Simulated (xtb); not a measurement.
**Run report: C₂H₁₀Ge₂N₂, geometry relaxation (part 2 of 5)**

The same run, continued: C₂H₁₀Ge₂N₂ (cyclo-(H2GeNMe)2); GFN1-xTB (xtb 6.7.1). The geometry comes from this level: GFN2-xTB.

Geometry of the input (Å):
```
Ge 0.9934  -0.8868  -0.2510
H  1.9193  -1.3259  0.8825
H  1.4180  -1.5957  -1.5273
N  -0.8179  -0.9458  0.0868
C  -1.6549  -2.0202  0.5820
Ge -1.0082  0.8843  0.2046
H  -1.2318  1.4647  1.6006
H  -2.0487  1.4693  -0.7374
N  0.7159  0.9248  -0.4462
C  1.6539  2.0201  -0.5888
H  -2.7028  -1.7911  0.3785
H  -1.5444  -2.1828  1.6604
H  -1.3979  -2.9498  0.0702
H  1.1447  2.8865  -1.0165
H  2.4601  1.7247  -1.2634
H  2.1012  2.3237  0.3649
```

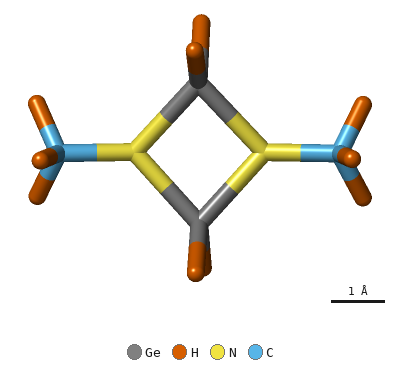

*The starting structure (stick view, seen at a tilt). Sticks mark near contacts.*

Log, continued
```
 iter      E             dE          RMSdq      gap      omega  full diag
   1    -19.4197273 -0.194197E+02  0.442E-02    4.02       0.0  T
   2    -19.4197164  0.109171E-04  0.348E-02    4.05       1.0  T
   3    -19.4197621 -0.457378E-04  0.173E-02    4.03       1.4  T
   4    -19.4197648 -0.269622E-05  0.376E-03    4.03       6.6  T
   5    -19.4197652 -0.361834E-06  0.506E-04    4.03      49.4  T
   6    -19.4197652  0.241899E-08  0.365E-04    4.03      68.4  T
   7    -19.4197652 -0.103340E-07  0.240E-05    4.03    1043.8  T
   8    -19.4197652 -0.718003E-11  0.871E-06    4.03    2869.4  T
     SCC iter.                  ...        0 min,  0.007 sec
     gradient                   ...        0 min,  0.025 sec
 * total energy  :   -19.2638335 Eh     change       -0.2705702E-03 Eh
   gradient norm :     0.0052595 Eh/α   predicted    -0.1857683E-03 ( -31.34%)
   displ. norm   :     0.2016907 α      lambda       -0.3612228E-03
   maximum displ.:     0.1614311 α      in ANC's #4, #1, #15, ...

........................................................................
.............................. CYCLE    5 ..............................
........................................................................

 iter      E             dE          RMSdq      gap      omega  full diag
   1    -19.4180423 -0.194180E+02  0.536E-02    4.03       0.0  T
   2    -19.4180279  0.144090E-04  0.395E-02    4.07       1.0  T
   3    -19.4180805 -0.525364E-04  0.221E-02    4.04       1.1  T
   4    -19.4180862 -0.568945E-05  0.224E-03    4.05      11.1  T
   5    -19.4180862 -0.658001E-07  0.505E-04    4.05      49.5  T
   6    -19.4180862 -0.302379E-08  0.381E-04    4.05      65.7  T
   7    -19.4180862 -0.109739E-07  0.430E-05    4.05     581.6  T
   8    -19.4180862 -0.168328E-10  0.790E-06    4.05    3164.6  T
     SCC iter.                  ...        0 min,  0.008 sec
     gradient                   ...        0 min,  0.027 sec
 * total energy  :   -19.2640904 Eh     change       -0.2569066E-03 Eh
   gradient norm :     0.0064173 Eh/α   predicted    -0.1879579E-03 ( -26.84%)
   displ. norm   :     0.2332775 α      lambda       -0.2951128E-03
   maximum displ.:     0.1878546 α      in ANC's #4, #1, #15, ...

........................................................................
.............................. CYCLE    6 ..............................
........................................................................

 iter      E             dE          RMSdq      gap      omega  full diag
   1    -19.4168803 -0.194169E+02  0.384E-02    4.05       0.0  T
   2    -19.4168754  0.488512E-05  0.248E-02    4.08       1.0  T
   3    -19.4168919 -0.164504E-04  0.168E-02    4.06       1.5  T
   4    -19.4168959 -0.402917E-05  0.177E-03    4.06      14.1  T
   5    -19.4168960 -0.568464E-07  0.314E-04    4.06      79.6  T
   6    -19.4168960  0.889731E-09  0.267E-04    4.06      93.7  T
   7    -19.4168960 -0.538067E-08  0.389E-05    4.06     643.2  T
   8    -19.4168960 -0.677218E-10  0.112E-05    4.06    2231.7  T
     SCC iter.                  ...        0 min,  0.010 sec
     gradient                   ...        0 min,  0.020 sec
 * total energy  :   -19.2643068 Eh     change       -0.2163962E-03 Eh
   gradient norm :     0.0066953 Eh/α   predicted    -0.1555870E-03 ( -28.10%)
   displ. norm   :     0.2393684 α      lambda       -0.3161910E-03
   maximum displ.:     0.1810374 α      in ANC's #4, #1, #12, ...

........................................................................
.............................. CYCLE    7 ..............................
........................................................................

 iter      E             dE          RMSdq      gap      omega  full diag
   1    -19.4172113 -0.194172E+02  0.132E-02    4.08       0.0  T
   2    -19.4172123 -0.104878E-05  0.632E-03    4.07       4.0  T
   3    -19.4172119  0.463173E-06  0.563E-03    4.08       4.4  T
   4    -19.4172129 -0.101471E-05  0.201E-03    4.08      12.4  T
   5    -19.4172129 -0.654336E-08  0.322E-04    4.08      77.6  T
   6    -19.4172129  0.851301E-10  0.104E-04    4.08     241.4  T
   7    -19.4172129 -0.293621E-09  0.668E-05    4.08     374.1  T
     SCC iter.                  ...        0 min,  0.007 sec
     gradient                   ...        0 min,  0.024 sec
 * total energy  :   -19.2645397 Eh     change       -0.2329061E-03 Eh
   gradient norm :     0.0042247 Eh/α   predicted    -0.1671538E-03 ( -28.23%)
   displ. norm   :     0.1966277 α      lambda       -0.2236467E-03
   maximum displ.:     0.1375622 α      in ANC's #1, #4, #12, ...

........................................................................
.............................. CYCLE    8 ..............................
........................................................................

 iter      E             dE          RMSdq      gap      omega  full diag
   1    -19.4189480 -0.194189E+02  0.249E-02    4.09       0.0  T
   2    -19.4189436  0.439385E-05  0.234E-02    4.06       1.1  T
   3    -19.4189655 -0.219378E-04  0.657E-03    4.08       3.8  T
   4    -19.4189657 -0.161592E-06  0.308E-03    4.08       8.1  T
   5    -19.4189659 -0.169694E-06  0.702E-04    4.08      35.6  T
   6    -19.4189659  0.158428E-08  0.272E-04    4.08      91.7  T
   7    -19.4189659 -0.126882E-08  0.189E-04    4.08     132.4  T
   8    -19.4189659 -0.193238E-08  0.897E-06    4.08    2787.5  T
     SCC iter.                  ...        0 min,  0.009 sec
     gradient                   ...        0 min,  0.022 sec
 * total energy  :   -19.2646840 Eh     change       -0.1443238E-03 Eh
   gradient norm :     0.0017549 Eh/α   predicted    -0.1161474E-03 ( -19.52%)
   displ. norm   :     0.2254081 α      lambda       -0.6182119E-04
   maximum displ.:     0.1751414 α      in ANC's #1, #4, #12, ...

........................................................................
.............................. CYCLE    9 ..............................
........................................................................

 iter      E             dE          RMSdq      gap      omega  full diag
   1    -19.4188601 -0.194189E+02  0.121E-02    4.08       0.0  T
   2    -19.4188596  0.419244E-06  0.122E-02    4.08       2.0  T
   3    -19.4188631 -0.349362E-05  0.375E-03    4.08       6.7  T
   4    -19.4188632 -0.237774E-07  0.127E-03    4.08      19.7  T
   5    -19.4188632  0.240866E-08  0.539E-04    4.08      46.4  T
   6    -19.4188631  0.255718E-07  0.657E-04    4.08      38.1  T
   7    -19.4188632 -0.322114E-07  0.314E-05    4.08     797.3  T
   8    -19.4188632 -0.152909E-10  0.119E-05    4.08    2104.0  T
     SCC iter.                  ...        0 min,  0.006 sec
     gradient                   ...        0 min,  0.024 sec
 * total energy  :   -19.2647346 Eh     change       -0.5059562E-04 Eh
   gradient norm :     0.0031045 Eh/α   predicted    -0.3160911E-04 ( -37.53%)
   displ. norm   :     0.0486570 α      lambda       -0.3892200E-04
   maximum displ.:     0.0434696 α      in ANC's #1, #4, #15, ...

........................................................................
.............................. CYCLE   10 ..............................
........................................................................

 iter      E             dE          RMSdq      gap      omega  full diag
   1    -19.4200229 -0.194200E+02  0.978E-03    4.08       0.0  T
   2    -19.4200226  0.233155E-06  0.586E-03    4.07       4.3  T
   3    -19.4200236 -0.924578E-06  0.435E-03    4.08       5.7  T
   4    -19.4200238 -0.269779E-06  0.518E-04    4.07      48.3  T
   5    -19.4200238 -0.830770E-08  0.931E-05    4.07     268.5  T
   6    -19.4200238 -0.107693E-09  0.397E-05    4.07     629.2  T
     SCC iter.                  ...        0 min,  0.007 sec
     gradient                   ...        0 min,  0.019 sec
 * total energy  :   -19.2647611 Eh     change       -0.2652839E-04 Eh
   gradient norm :     0.0015130 Eh/α   predicted    -0.1950705E-04 ( -26.47%)
   displ. norm   :     0.1009268 α      lambda       -0.3346458E-04
   maximum displ.:     0.0980578 α      in ANC's #1, #4, #30, ...

........................................................................
.............................. CYCLE   11 ..............................
........................................................................

 iter      E             dE          RMSdq      gap      omega  full diag
   1    -19.4201348 -0.194201E+02  0.677E-03    4.07       0.0  T
   2    -19.4201349 -0.140055E-06  0.621E-03    4.07       4.0  T
   3    -19.4201362 -0.124337E-05  0.216E-03    4.07      11.6  T
   4    -19.4201362 -0.329313E-07  0.890E-04    4.07      28.1  T
   5    -19.4201362  0.651436E-09  0.327E-04    4.07      76.5  T
   6    -19.4201362  0.763063E-08  0.377E-04    4.07      66.4  T
   7    -19.4201362 -0.102321E-07  0.357E-05    4.07     699.4  T
   8    -19.4201362 -0.188933E-10  0.796E-06    4.07    3140.2  T
     SCC iter.                  ...        0 min,  0.008 sec
     gradient                   ...        0 min,  0.021 sec
 * total energy  :   -19.2647959 Eh     change       -0.3475859E-04 Eh
   gradient norm :     0.0015360 Eh/α   predicted    -0.1680951E-04 ( -51.64%)
   displ. norm   :     0.0607726 α      lambda       -0.1355878E-04
   maximum displ.:     0.0595225 α      in ANC's #1, #15, #2, ...

........................................................................
.............................. CYCLE   12 ..............................
........................................................................

 iter      E             dE          RMSdq      gap      omega  full diag
   1    -19.4194532 -0.194195E+02  0.600E-03    4.07       0.0  T
   2    -19.4194531  0.128282E-06  0.451E-03    4.08       5.5  T
   3    -19.4194537 -0.636153E-06  0.258E-03    4.07       9.7  T
   4    -19.4194538 -0.658329E-07  0.673E-04    4.07      37.2  T
   5    -19.4194538 -0.765406E-08  0.195E-04    4.07     127.9  T
   6    -19.4194538  0.788216E-09  0.186E-04    4.07     134.6  T
     SCC iter.                  ...        0 min,  0.004 sec
     gradient                   ...        0 min,  0.017 sec
 * total energy  :   -19.2648112 Eh     change       -0.1526309E-04 Eh
   gradient norm :     0.0007938 Eh/α   predicted    -0.6790022E-05 ( -55.51%)
   displ. norm   :     0.0373535 α      lambda       -0.5428699E-05
   maximum displ.:     0.0366236 α      in ANC's #1, #12, #2, ...

........................................................................
.............................. CYCLE   13 ..............................
........................................................................

 iter      E             dE          RMSdq      gap      omega  full diag
   1    -19.4193502 -0.194194E+02  0.162E-03    4.08       0.0  T
   2    -19.4193502  0.960330E-08  0.142E-03    4.07      17.6  T
   3    -19.4193503 -0.761065E-07  0.439E-04    4.08      57.0  T
   4    -19.4193503 -0.193609E-08  0.164E-04    4.07     152.8  T
   5    -19.4193503  0.326136E-09  0.114E-04    4.07     218.6  T
     SCC iter.                  ...        0 min,  0.004 sec
     gradient                   ...        0 min,  0.022 sec
 * total energy  :   -19.2648181 Eh     change       -0.6909529E-05 Eh
   gradient norm :     0.0003072 Eh/α   predicted    -0.2715908E-05 ( -60.69%)
   displ. norm   :     0.0309379 α      lambda       -0.3217723E-05
   maximum displ.:     0.0298487 α      in ANC's #1, #12, #2, ...

........................................................................
.............................. CYCLE   14 ..............................
........................................................................

 iter      E             dE          RMSdq      gap      omega  full diag
   1    -19.4193565 -0.194194E+02  0.204E-03    4.08       0.0  T
   2    -19.4193565  0.373949E-07  0.207E-03    4.07      12.1  T
   3    -19.4193567 -0.160410E-06  0.370E-04    4.07      67.6  T
   4    -19.4193567 -0.531010E-09  0.140E-04    4.07     178.5  T
   5    -19.4193567 -0.923706E-10  0.627E-05    4.07     398.9  T
     SCC iter.                  ...        0 min,  0.005 sec
     gradient                   ...        0 min,  0.023 sec
 * total energy  :   -19.2648222 Eh     change       -0.4167354E-05 Eh
   gradient norm :     0.0002037 Eh/α   predicted    -0.1608360E-05 ( -61.41%)
   displ. norm   :     0.0283098 α      lambda       -0.2187103E-05
   maximum displ.:     0.0266722 α      in ANC's #1, #4, #12, ...

........................................................................
.............................. CYCLE   15 ..............................
........................................................................

 iter      E             dE          RMSdq      gap      omega  full diag
   1    -19.4193832 -0.194194E+02  0.893E-04    4.08       0.0  T
   2    -19.4193831  0.891203E-08  0.103E-03    4.07      24.3  T
   3    -19.4193832 -0.377168E-07  0.128E-04    4.08     194.8  T
   4    -19.4193832  0.211092E-09  0.689E-05    4.08     362.9  T
     SCC iter.                  ...        0 min,  0.004 sec
     gradient                   ...        0 min,  0.022 sec
 * total energy  :   -19.2648252 Eh     change       -0.2940634E-05 Eh
   gradient norm :     0.0002603 Eh/α   predicted    -0.1095504E-05 ( -62.75%)
   displ. norm   :     0.0292598 α      lambda       -0.1883508E-05
   maximum displ.:     0.0270058 α      in ANC's #1, #4, #12, ...

........................................................................
.............................. CYCLE   16 ..............................
........................................................................

 iter      E             dE          RMSdq      gap      omega  full diag
   1    -19.4193920 -0.194194E+02  0.101E-03    4.08       0.0  T
   2    -19.4193920  0.172418E-08  0.891E-04    4.07      28.1  T
   3    -19.4193920 -0.181605E-07  0.326E-04    4.08      76.8  T
   4    -19.4193920 -0.114756E-09  0.121E-04    4.08     206.6  T
   5    -19.4193920 -0.292932E-09  0.578E-05    4.08     432.2  T
     SCC iter.                  ...        0 min,  0.005 sec
     gradient                   ...        0 min,  0.021 sec
 * total energy  :   -19.2648277 Eh     change       -0.2495039E-05 Eh
   gradient norm :     0.0002301 Eh/α   predicted    -0.9434349E-06 ( -62.19%)
   displ. norm   :     0.0301084 α      lambda       -0.1593369E-05
   maximum displ.:     0.0276708 α      in ANC's #1, #4, #12, ...
```

Timing: the xtb run behind this (16 atoms in its input) took 0.99 s of wall time on one thread of Intel Xeon at 2.5 GHz (Skylake/Cascade Lake). Launch command: `xtb coord --opt vtight -c 0 --gfn 1 --parallel 1 > coord.out 2> xtb.err`. The host was shared with other jobs.
